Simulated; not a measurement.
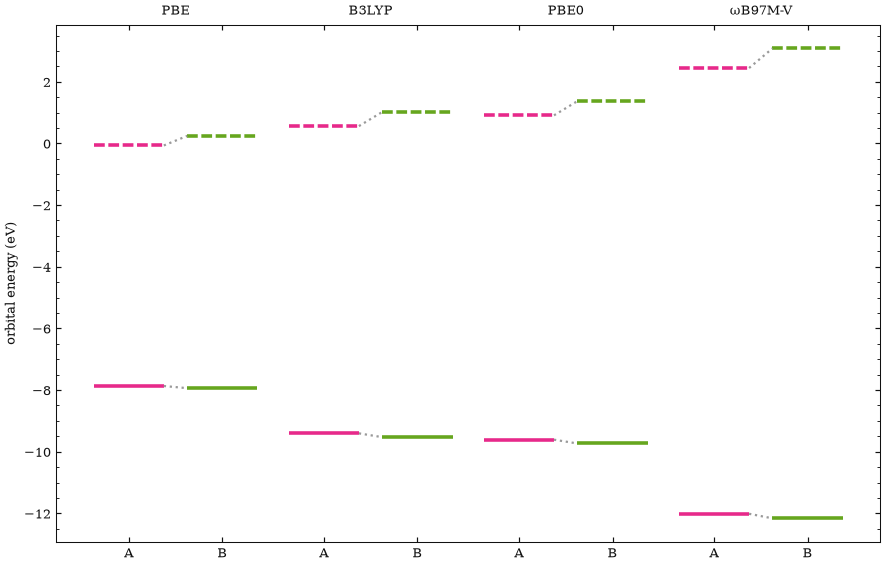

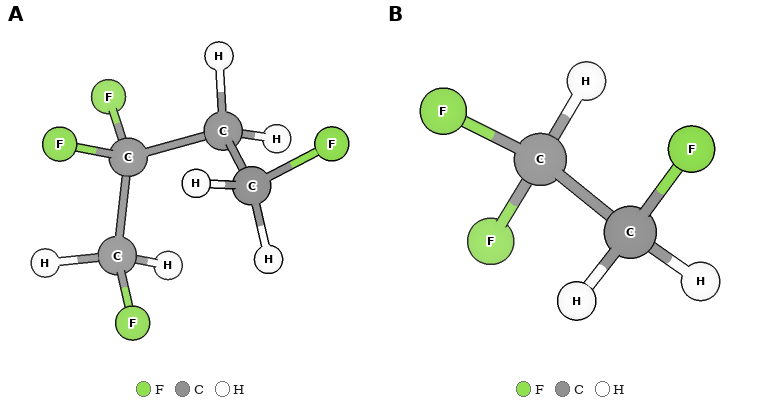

One change: A, C₄H₆F₄ (SMILES FCCC(F)(F)CF), becomes B, C₂H₃F₃ (SMILES FCC(F)F). C₂H₄F (bound through C) on C is replaced by H. HOMO (solid) and LUMO (dashed) computed in def2-TZVPP at PBE0-D4/def2-TZVP geometries, both minima by their frequencies, gas phase. Empty levels above zero depend strongly on the basis.

Question: What does the change do to HOMO and LUMO?

Answer: PBE: the HOMO falls by 0.07 eV, the LUMO rises by 0.31 eV, and the separation goes from 7.80 to 8.18 eV. B3LYP: the HOMO falls by 0.12 eV, the LUMO rises by 0.46 eV, and the separation goes from 9.97 to 10.55 eV. PBE0: the HOMO falls by 0.12 eV, the LUMO rises by 0.46 eV, and the separation goes from 10.52 to 11.11 eV. ωB97M-V: the HOMO falls by 0.15 eV, the LUMO rises by 0.64 eV, and the separation goes from 14.46 to 15.25 eV.

Question: Do the functionals agree on the effect?

Answer: They agree on the direction for both levels; the HOMO shift lies between −0.15 and −0.07 eV and the LUMO shift between 0.31 and 0.64 eV, while the separations themselves differ by up to 7.1 eV between functionals.

Known limits of this run: one conformer of each flexible molecule.
